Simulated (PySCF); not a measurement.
Run report: C$_{5}$H$_{7}$ClNO$_{2}$ (charge +1), excited-state calculation

The run: excited-state calculation of C$_{5}$H$_{7}$ClNO$_{2}$, charge +1, SMILES COC[n+]1ccoc1Cl. Method and program: TDDFT wB97X-D/def2-SVPD, vertical, gas phase, core orbitals frozen in the response (PySCF 2.14.0).

The geometry comes from this level: GFN2-xTB. It belongs to a series of runs on one base structure; here: F replaced by Cl.

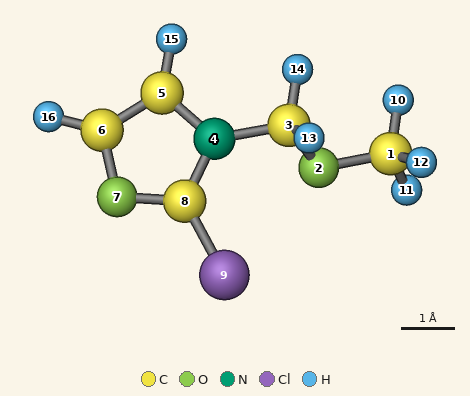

*The structure (ball-and-stick view, seen at a tilt; atoms are numbered from 1 in the order of the input).*

Bond lengths as drawn: C–C 1.35 Å, C–Cl 1.66 Å, C–H 1.07 to 1.10 Å, C–N 1.34 to 1.45 Å and C–O 1.31 to 1.42 Å.

**Summary**

```json
{"quantity": "outcome", "value": "converged"}
{"quantity": "total energy", "value": "−859.298050 hartree"}
{"quantity": "HOMO", "value": "−14.10 eV"}
{"quantity": "LUMO", "value": "−4.54 eV"}
{"quantity": "mean polarisability", "value": "79.99 a.u."}
{"quantity": "lowest singlet excitation", "value": "5.43 eV"}
{"quantity": "hardware", "value": "1 CPU thread, shared host"}
{"quantity": "wall time", "value": "95 s"}
{"quantity": "peak memory", "value": "1.1 GiB"}
```

**Input file**
```
{"job": {"kind": "uv", "xc": "wB97X-D", "basis": "def2-SVPD", "nstates": 8, "ntriplets": 3}, "charge": 1, "multiplicity": 1}
C      2.697980    -0.034142    -0.342047
O      1.284233    -0.113902    -0.459602
C      0.626334    -0.198633     0.762924
N     -0.790859    -0.067854     0.477692
C     -1.634808     0.947100     0.866268
C     -2.828453     0.693198     0.283581
O     -2.717421    -0.437029    -0.449717
C     -1.490376    -0.875674    -0.325558
Cl    -0.945785    -2.256100    -1.076667
H      2.994535     0.860370     0.211797
H      3.072828     0.024568    -1.360079
H      3.102038    -0.921544     0.151470
H      0.803823    -1.170614     1.256649
H      0.918256     0.613562     1.446350
H     -1.325279     1.745223     1.511241
H     -3.774645     1.200414     0.301769
```

The first line tells a small driver script what to run in PySCF; the rest is the geometry in Å.

Launch command:
```bash
OMP_NUM_THREADS=1 python <driver script> task.json out
```

**Output**
```
coarse grid: 14632 points
cycle   1  E = -858.9883457825  dE =  2.462e+00  |g| = 8.890e-01  |ddm| = 6.338e+00
cycle   2  E = -858.9484496469  dE =  3.990e-02  |g| = 1.084e+00  |ddm| = 3.293e+00
cycle   3  E = -859.1759302013  dE = -2.275e-01  |g| = 9.860e-02  |ddm| = 1.697e+00
cycle   4  E = -859.1774518201  dE = -1.522e-03  |g| = 5.607e-02  |ddm| = 2.882e-01
cycle   5  E = -859.1780785331  dE = -6.267e-04  |g| = 1.885e-02  |ddm| = 9.569e-02
cycle   6  E = -859.1781561510  dE = -7.762e-05  |g| = 3.338e-03  |ddm| = 3.650e-02
cycle   7  E = -859.1781606692  dE = -4.518e-06  |g| = 1.380e-03  |ddm| = 1.034e-02
final grid: 138800 points
cycle   8  E = -859.2980372982  dE = -1.467e-04  |g| = 7.131e-03  |ddm| = 1.870e-01
cycle   9  E = -859.2980377685  dE = -4.703e-07  |g| = 7.639e-03  |ddm| = 2.894e-02
cycle  10  E = -859.2980495657  dE = -1.180e-05  |g| = 7.646e-04  |ddm| = 9.869e-03
cycle  11  E = -859.2980496835  dE = -1.178e-07  |g| = 5.951e-04  |ddm| = 2.506e-03
cycle  12  E = -859.2980497578  dE = -7.425e-08  |g| = 1.228e-04  |ddm| = 9.824e-04
cycle  13  E = -859.2980497616  dE = -3.871e-09  |g| = 3.450e-05  |ddm| = 2.494e-04
cycle  14  E = -859.2980497621  dE = -4.925e-10  |g| = 1.195e-05  |ddm| = 1.017e-04
```

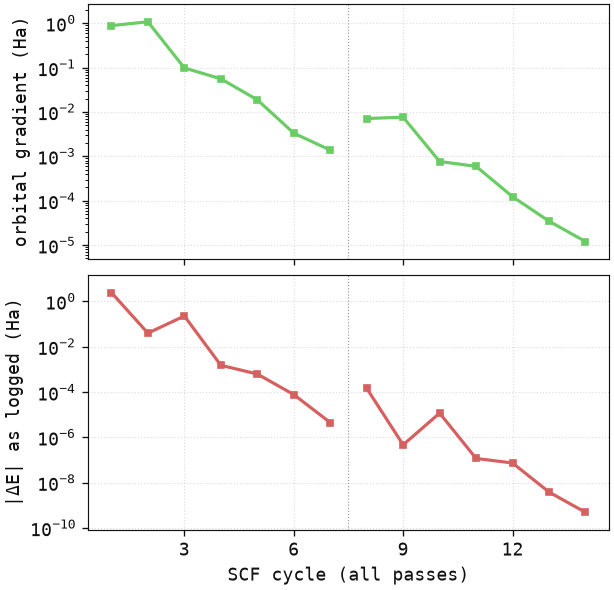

*Convergence of the self-consistent field: orbital gradient and size of the energy change against the SCF cycle. The dotted line marks the change from a coarse to the final integration grid.*

The first 7 cycles use a coarse grid, the final grid takes over at cycle 8, and the field converges after 14 cycles in all.

```
converged SCF energy = -859.2980497621

Static polarisability (au): isotropic 79.986, principal 57.378 85.306 97.275

Singlet excitations
state   eV       nm        f      main configurations
  1   5.4324    228.2   0.00110   H->L 0.96
  2   5.7243    216.6   0.22328   H-1->L 0.98
  3   6.9346    178.8   0.00206   H-3->L 0.58, H-2->L 0.40
  4   7.3570    168.5   0.02674   H-1->L+1 0.49, H-2->L 0.17, H-3->L 0.16
  5   7.4191    167.1   0.05541   H-2->L 0.35, H-1->L+1 0.28, H-3->L 0.23
  6   7.4963    165.4   0.00242   H-1->L+2 0.91
  7   7.5882    163.4   0.00070   H->L+1 0.92
  8   7.9520    155.9   0.00290   H->L+2 0.89

Triplet excitations (Tamm-Dancoff, eV): 4.0726 5.0630 5.3586
```

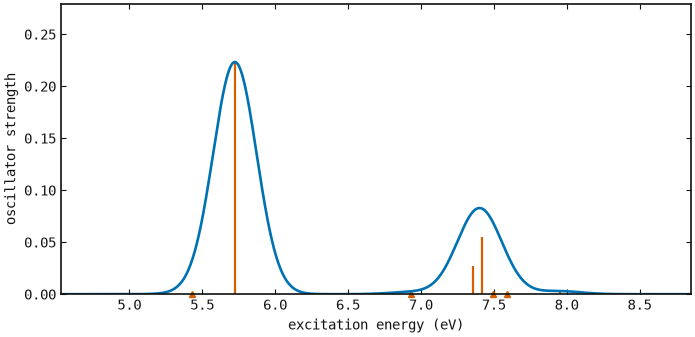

*Computed excitations as sticks (degenerate states added up, dark ones marked on the axis), with a Gaussian envelope of 0.35 eV full width at half maximum, scaled to the tallest.*

Of the 8 states the lowest lies at 5.43 eV (f = 0.001); the strongest line is at 5.72 eV, or 217 nm (f = 0.223).

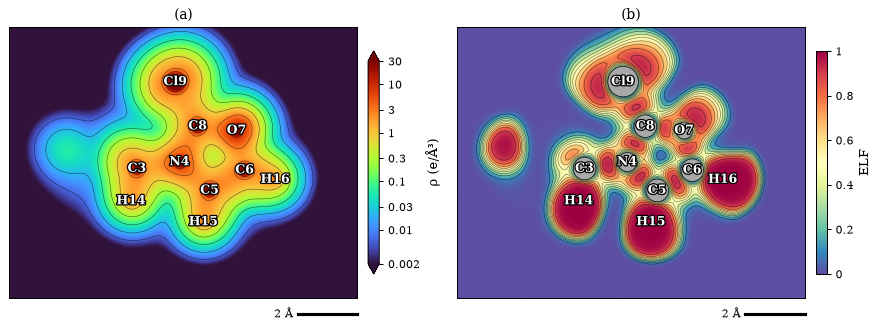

*(a) electron density; (b) electron localisation function on the plane of atoms C5, N4 and C8. Grey discs, where drawn, cover atomic cores.*

C–O (1.31 Å): ρ is about 2.7 e/Å³ halfway; the ELF peaks at about 0.90 between the atoms (a polar covalent bond). C–C (1.35 Å): ρ at the midpoint is about 2.3 e/Å³; the ELF peaks at about 0.95 between the atoms (a double or triple bond).

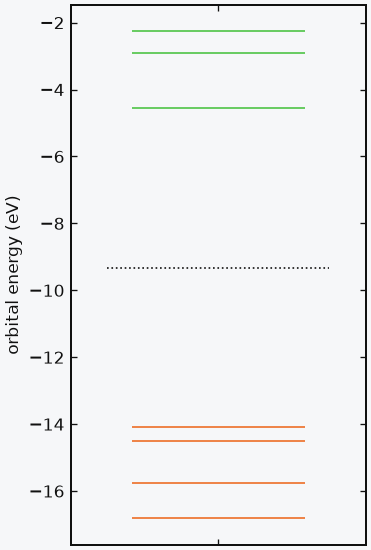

*Orbital energies near the frontier; the dotted line parts filled from empty levels, and levels within 0.02 eV of each other stand side by side.*

Highest filled −14.10 eV, lowest empty −4.54 eV, 9.56 eV apart.

Hardware used: one thread of Intel Xeon Platinum 8259CL. The machine was shared with other jobs.
